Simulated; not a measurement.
# CH2NS2 (charge −1): what the fields show

Input

```
crystal:
  periodic: [false, false, false]
  atoms:
    - {symbol: N, position_ang: [0.755355, 0.095694, -0.602306]}
    - {symbol: C, position_ang: [1.442567, -0.820861, -0.352003]}
    - {symbol: S, position_ang: [2.413792, -2.096574, -0.013329]}
    - {symbol: S, position_ang: [-1.971354, 1.457630, 0.158490]}
    - {symbol: H, position_ang: [-2.233263, 0.517336, 1.077982]}
    - {symbol: H, position_ang: [-0.752721, 0.865165, -0.200288]}
basis:
  gaussian: {orbitals: "def2-TZVPPD.json"}
total_charge: -1
hamiltonian: {xc: pbe0, dispersion: d4}
output: {orbitals: {seedname: orbitals}}
```

Launched as:

```sh
dft run in.yaml --threads 2 --pin off --events-out ev --progress --plain --max-ram 4352MiB
```

Geometry: PBE0-D4/def2-TZVPD; at this geometry the atoms fall into two loosely joined parts.

Computed with RKS PBE0-D4/def2-TZVPPD.

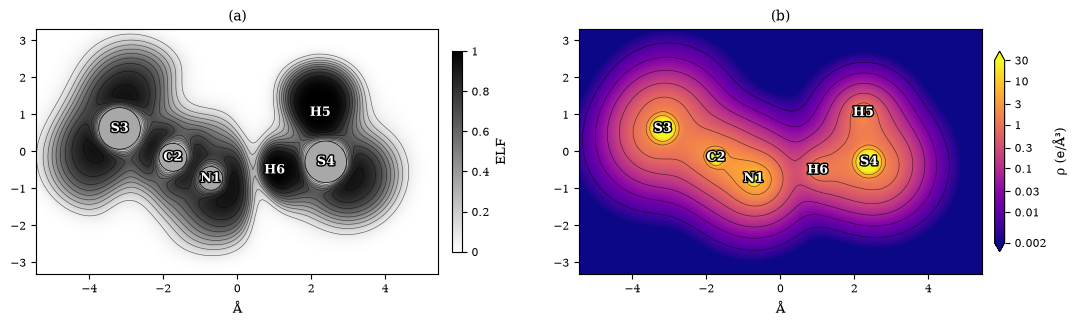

Figure 1. (a) ELF; (b) electron density on the molecular plane. Grey discs cover the atomic cores in the ELF map.

Q: Describe what can be read from this map.

A:
- Atoms in the plane: N, C, S and H.
- C–N (1.17 Å): the density is about 3.5 e/Å³ at the midpoint; the ELF peaks at about 0.85 between the atoms; a multiple bond.
- C–S (1.64 Å): ρ is about 1.6 e/Å³ halfway; the ELF peaks at about 0.90 between the atoms, as expected for localised, covalent bonding.
- S–H (1.34 Å): ρ is about 1.5 e/Å³ halfway; the ELF climbs to about 1 towards the hydrogen, as it does in any bond to H.
- The ELF also peaks beside N1, S4 and S3, away from the bonds: lone-pair regions.

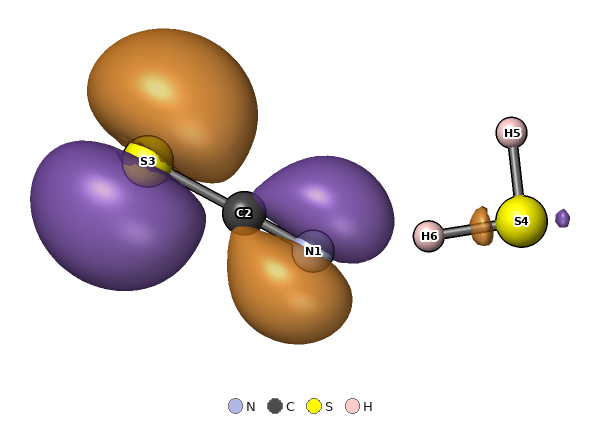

Figure 2. The HOMO−1 at ±0.08 Å⁻³ᐟ² (orange and purple are the two phases), seen across its widest extent.

Q: Where does this orbital lie, and at what energy?

A: Its weight (Hirshfeld) is mainly on S3 (about 70 %), N1 (about 20 %) and C2 (about 10 %); it is symmetric in the molecular plane (an in-plane orbital: σ, lone-pair or in-plane π type); largely a lone pair of S3. Its energy is −1.94 eV.

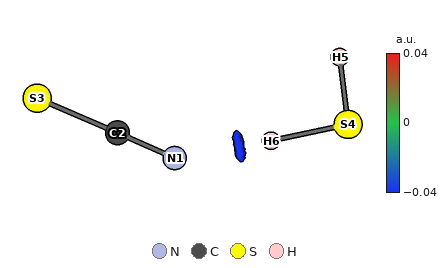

Figure 3. Non-covalent interaction (NCI) plot: the surface where the reduced density gradient is 0.4, for densities under 0.05 a.u., coloured by sign(λ₂)ρ; seen at a tilt.

Q: Identify the weak interactions.

A: H6···N1 (1.7 Å): an attractive contact (blue).

The PBE0-D4/def2-TZVPPD run behind this (6 atoms in its input) took 3.7 s on 2 threads of Arm Neoverse V2. The host was shared, so the time is rough. The program was a development build.
